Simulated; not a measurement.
```csv
atom,x (Å),y (Å),z (Å)
Si,-0.3666,0.7256,0.4391
O,0.0266,-0.6866,1.2559
C,0.3287,-1.9220,0.6606
N,-1.6838,0.5576,-0.6697
H,-2.6180,0.3059,-0.3628
H,-0.7613,1.6351,1.5437
C,1.1080,1.3709,-0.5304
H,1.3446,-1.9356,0.2193
H,0.2880,-2.7133,1.4276
H,-0.3901,-2.1878,-0.1389
H,-1.5395,0.3281,-1.6470
H,1.9906,1.4627,0.1228
H,0.8945,2.3631,-0.9597
H,1.3786,0.6962,-1.3605
```

Level of theory: RKS B3LYP/def2-SVP.

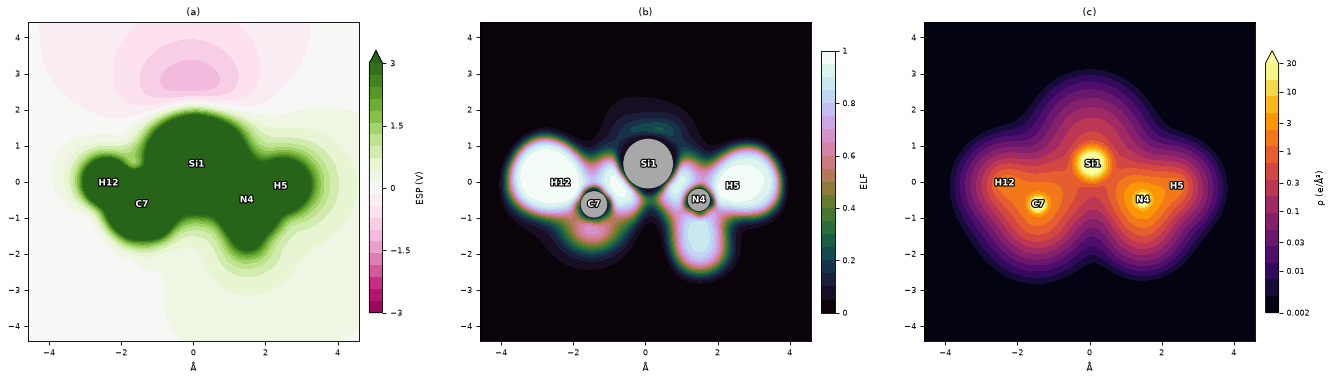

C2H9NOSi. (a) electrostatic potential; (b) ELF; (c) total electron density on the plane of atoms Si1, C7 and H12. Grey discs cover the atomic cores in the ELF map.

> What does the map show?

- Atoms in the plane: Si, N, H and C.
- Si–N (1.73 Å): ρ at the midpoint is about 1.1 e/Å³; the ELF peaks at about 0.90 between the atoms (a polar covalent bond).
- C–Si (1.88 Å): ρ is about 0.97 e/Å³ halfway; the ELF peaks at about 0.95 between the atoms, as expected for a shared electron pair.
- N–H (1.01 Å): ρ is about 2.8 e/Å³ halfway; the ELF climbs to about 1 towards the hydrogen, as it does in any bond to H (an ordinary covalent bond to hydrogen).
- C–H (1.10 Å): ρ at the midpoint is about 1.9 e/Å³; the ELF climbs to about 1 towards the hydrogen; an ordinary covalent bond to hydrogen.
- Outside the dense part of the molecule the potential is most negative (−1.2 V) near O2, which lies off the plane.

The B3LYP/def2-SVP relaxation behind this (14 atoms in its input) needed 2.6 min (wall time) on 4 threads of Arm Neoverse N1, with a peak memory of 0.28 GiB. Launch command: `dft run input.yaml --threads 4 --pin off --max-ram 5120MiB --backend cpu --events-out ev --progress --plain --runs-dir out`. The host was shared, so the time is rough. The program was a development build.
